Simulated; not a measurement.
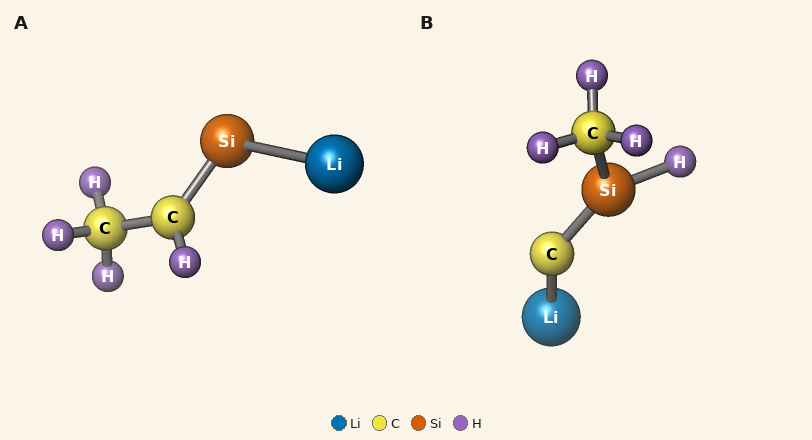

2 stationary structures of one formula. Charge −1, singlet. Geometries: PBE0-D4/def2-TZVPD. Electronic energies: PBE-D4/def2-TZVPPD, without zero-point energy. No frequency run is at hand to confirm each as a minimum. Each is one conformer, not always the lowest.

Question: Rank them by energy, lowest first.

Answer: A is lowest (Cs); B lies 35.0 kcal/mol above it (Cs).

Give E(B) − E(A) in kcal/mol at these levels too: B3LYP-D4/def2-TZVPPD; ωB97M-V/def2-TZVPPD; PBE0-D4/def2-TZVPPD; PBE0-D4/def2-TZVPD; RHF-CCSD(T) (frozen core)/def2-TZVPPD; r2SCAN-D4/def2-TZVPPD; PBE-D4/def2-TZVPPD.

| level | E(B) − E(A) (kcal/mol) |
| --- | --- |
| B3LYP-D4/def2-TZVPPD | +34.1 |
| ωB97M-V/def2-TZVPPD | +33.9 |
| PBE0-D4/def2-TZVPPD | +37.7 |
| PBE0-D4/def2-TZVPD | +37.7 |
| RHF-CCSD(T) (frozen core)/def2-TZVPPD | +36.3 |
| r2SCAN-D4/def2-TZVPPD | +32.8 |
| PBE-D4/def2-TZVPPD | +35.0 |

Time and hardware: 14 timed runs behind this (inputs of 8 atoms) took 3 s to 2 min of wall time each (median 7 s), on 2 threads of Arm Neoverse V2. The hosts were shared, so the times are rough. The program was a development build.
